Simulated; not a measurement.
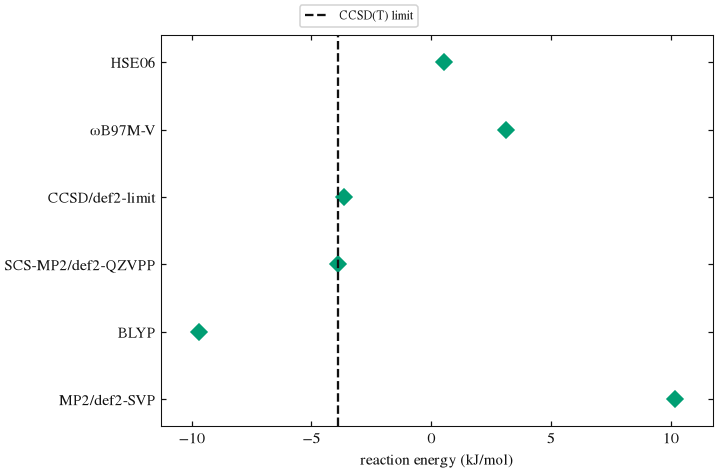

Electronic reaction energy of C₂H₇BS₂ (CCB(S)S) + SnH₂F₂ ([F][SnH2][F]) → C₂H₆F₂Sn (C[CH2][SnH]([F])[F]) + BH₃S₂ (SBS) (SMILES in brackets) at several levels (functionals in def2-TZVPP unless a basis is named), isolated molecules at PBE0-D4 triple-zeta geometries, minima by their frequencies, no zero-point or thermal terms. The line is frozen-core CCSD(T) at the basis limit (MP2 extrapolated from triple and quadruple zeta, plus CCSD(T) less MP2 in a smaller set). No dispersion term is added to HSE06 and BLYP. The distance of SCS-MP2/def2-QZVPP and MP2/def2-SVP to the limit includes basis error. Core potentials past Kr.

### What do zero-point energy and temperature add?

Zero-point change 3.2 kJ/mol; at 298.15 K and 1 bar the CCSD(T) limit plus thermal terms gives an enthalpy of reaction of 0.3 and a free energy of −3.3 kJ/mol (harmonic PBE0-D4 modes, ideal gas).

### Give the values.

| level | kJ/mol | less CCSD(T) limit |
| --- | --- | --- |
| HSE06 | 0.5 | 4.4 |
| ωB97M-V | 3.1 | 7.0 |
| CCSD/def2-limit | −3.6 | 0.3 |
| SCS-MP2/def2-QZVPP | −3.9 | 0.0 |
| BLYP | −9.7 | −5.8 |
| MP2/def2-SVP | 10.2 | 14.1 |
| CCSD(T) limit | −3.9 | 0.0 |

Known limits of this run: outer-core shells are correlated without core-valence functions, which makes the correlated values less sure; spin-orbit coupling is left out, and with Sn it can shift these values; one conformer of each flexible molecule.
